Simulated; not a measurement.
# 2H-GdCl2 monolayer in a perpendicular field

What dipole does a perpendicular field induce in the 2H-GdCl2 monolayer? A positive field points along +c.

Calculated with an electronic-structure code; plane-wave DFT, PBE-D3(BJ), built-in PAW.

**1. Set-up**

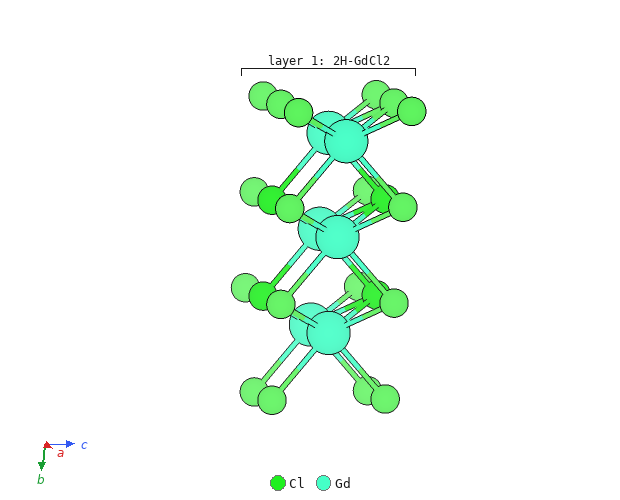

Start, viewed from the side, with the c axis across the page; chlorine green, gadolinium teal. 1×2×1 cells are drawn. Some periodic images of atoms are drawn too.

The cell holds 3 atoms: 2 Cl and 1 Gd. Cell: a = 3.818 Å, b = 3.818 Å, c = 38.574 Å, α = 90.0°, β = 90.0°, γ = 120.0°. Vacuum lies along c.

**2. Relaxation**

The starting cell is a guess, so the in-plane lattice and the atoms are relaxed first, with the slab cut off from its images along the normal.

input.yaml

```yaml
crystal:
  lattice:
    - [3.818496, 0.0, 0.0]
    - [-1.909248, 3.3069145402, 0.0]
    - [0.0, 0.0, 38.574281441]
  atoms:
    - { symbol: Cl, position: [0.3333333333, 0.6666666667, 0.4510777479] }
    - { symbol: Gd, position: [0.0, 0.0, 0.5], spin: 7.0 }
    - { symbol: Cl, position: [0.3333333333, 0.6666666667, 0.5489222521] }
  periodic: [true, true, false]
magnetization:
  spin_polarized: true
kpoints:
  mp_grid: { grid: [12, 12, 1] }
hamiltonian:
  xc: pbe
  dispersion: d3bj
scf:
  occupations: { method: fermi_dirac, width: 0.05 }
  convergence: { dr2_threshold: 1.0e-09 }
relax:
  f_tol: 0.004
  max_steps: 90
  cell: {}
output:
  write_potential: true
  write_density: true
  volumetric_format: npy
```

Launch:

```bash
dft run input.yaml --threads 2 --pin off --max-ram 3072MiB --backend cpu --events-out ev --progress --plain --runs-dir out
```

Planned after this: single point, field 0; atoms held, field 0.1 V/Å; atoms held, field -0.1 V/Å; response, atoms held. Settings of the main run: cutoff 420 eV, 12×12×1 k-mesh, smearing width 0.02585 eV, collinear spin, 1 layers, stack 2H-GdCl2 monolayer, PAW set soft 2, starting moments 0.01 7.12 0.01 μB.

What does the calculation give for the equivalent conductor thickness, atoms held?

The induced dipole equals that of a perfect conductor 4.51 Å thick, while the outer atoms lie 3.46 Å apart. There is no gap over 0.03 eV, with or without the field. For an open d or f shell that can be the fault of a semilocal functional without a Hubbard term. The magnetic order is the one reached from the typed start; other orders were not compared.

```
gap without field                          : none
work function, upper face                  : 4.32 eV
equivalent conductor thickness, atoms held : 4.51 Å
```

Spin-orbit coupling is left out, which matters for the bands of elements this heavy.

Measured cost of this study's runs, whether or not they are used above (PBE-D3(BJ), spin-polarised, GdCl2, 3 atoms, k-mesh 12×12×1, cutoff 420 eV), all on 2 threads of Arm Neoverse V1, shared host:

| run | runs | wall time |
| --- | --- | --- |
| cell relaxation | 1 | 3 min |
| SCF, bands and DOS | 1 | 32 s |
| SCF and bands | 2 | 32 s each |

[Logs are printed without paths, hosts, clocks, repeated set-up lines and the standing remarks that a program may print on its own settings, such as how far it seeks lower states.]

[Hosts, paths, dates, database ids (printed as entryN), source tags and the programs' standing remarks are cut or masked in the printed files.]

[Maps of the electrostatic potential energy from the program leave out the sawtooth potential of an applied field or a dipole correction, so their vacuum need not be flat; planar profiles and work functions include it.]
